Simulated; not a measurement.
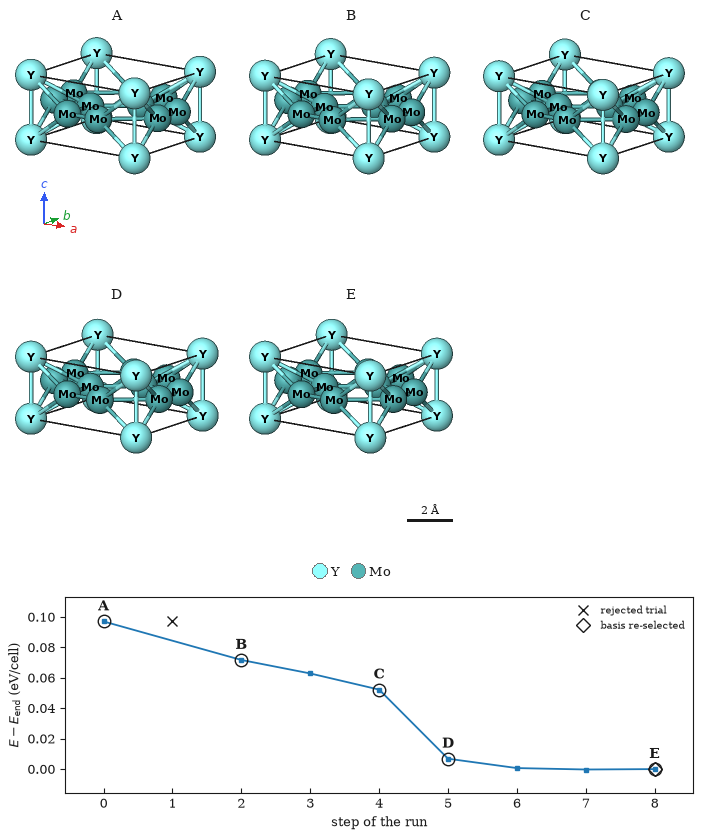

Frames of a relaxation of crystalline YMo6 (a generated structure, set up in P6/mmm) (coarse preliminary run), marked on the history of the run. A ball-and-stick model of the cell of the calculation, seen slightly off an axis.

Level of theory: DFT PBE, scalar-relativistic, plane waves, PAW.

Input
```yaml
crystal:
  lattice:
    - [7.5949452871, 0.0, 0.0]
    - [-3.7974726435, 6.577415559, 0.0]
    - [0.0, 0.0, 2.9234755788]
  atoms:
    - { symbol: "Y", position: [0.0, 0.0, 0.0] }
    - { symbol: Mo, position: [0.3515839384, 0.0, 0.5] }
    - { symbol: Mo, position: [0.6484160616, 0.0, 0.5] }
    - { symbol: Mo, position: [0.0, 0.3515839384, 0.5] }
    - { symbol: Mo, position: [0.0, 0.6484160616, 0.5] }
    - { symbol: Mo, position: [0.6484160616, 0.6484160616, 0.5] }
    - { symbol: Mo, position: [0.3515839384, 0.3515839384, 0.5] }
basis:
  ecutwfc: 420
kpoints:
  mp_grid: { grid: [3, 3, 6] }
hamiltonian:
  xc: pbe
scf:
  occupations: { method: gaussian, width: 0.1 }
  lower_state_search: "off"
output:
  forces: true
  stress: true
  eigenvalues: true
relax:
  adjacent_minimum: "off"
  f_tol: 0.04
  max_steps: 70
  cell: { stress_tol: 0.4 }
```

Launched with:
```bash
dft run input.yaml --threads 1 --pin off --max-ram 2560MiB --backend cpu --events-out ev --progress --plain --runs-dir out
```

Question: Describe the path.

Answer: The largest moves relative to the cell, 0.043 Å, are those of Mo2, Mo3, Mo4, Mo5, Mo6 and Mo7. Mo5 goes along +b. Y stays in place. The volume changes by −1.2 %, with a = b 7.595 → 7.726 Å (+1.7 %), c 2.923 → 2.790 Å (−4.6 %). Among the contacts that change: Mo2–Mo2 2.923 → 2.790 Å, Y1–Y1 2.923 → 2.790 Å, Mo2–Mo3 2.254 → 2.380 Å, Y1–Mo2 3.044 → 3.015 Å. Bond angles that change, for instance: Y1–Mo4–Y1 57.4° → 55.1°. The space group stays P6/mmm (No. 191). Over 6 accepted moves (8 points after the start) the energy falls by 97.0 meV per cell of the calculation. Largest force component: 0.29 eV/Å at the start, 0.0099 eV/Å at the end. The pressure goes from −0.48 to 0.17 GPa. The line search rejected the trial step at point 1 of the run, counted from 0. The SCF was repeated once at an unchanged geometry on a basis and grid sized afresh for the cell, which shifted the energy by 0.3 meV per cell of the calculation at most. Energy changes below include the shifts from bases selected anew. From step 0 to 2: volume −1.1 %, energy −25.3 meV per cell of the calculation. From step 2 to 4: volume −0.2 %, energy −19.5 meV per cell of the calculation. From step 4 to 5: Mo atoms move most (0.04 Å), volume −0.2 %, energy −45.4 meV per cell of the calculation. From step 5 to 8: volume +0.3 %, energy −6.8 meV per cell of the calculation.

```
step  E − E(0), meV/atom  largest force component, eV/Å  pressure, GPa  volume, Å³/atom                      note
   0                0.00                         0.2873          -0.48           20.863                          
   1                0.08                         0.3406           3.28           20.211                  rejected
   2               -3.62                         0.2101           0.57           20.628                          
   3               -4.88                         0.1877           0.59           20.608                          
   4               -6.40                         0.1919           0.60           20.591                          
   5              -12.89                         0.1646           0.68           20.551                          
   6              -13.77                         0.0188          -0.52           20.712                          
   7              -13.90                         0.0099           0.17           20.603                          
   8              -13.86                         0.0099           0.17           20.603  same geometry, new basis
```

The PBE cell relaxation behind this (7 atoms in its input) took 43 s on one thread of Intel Xeon at 2.6 GHz (Ice Lake), with a peak memory of 0.5 GiB. The host was shared, and the program was a development build.
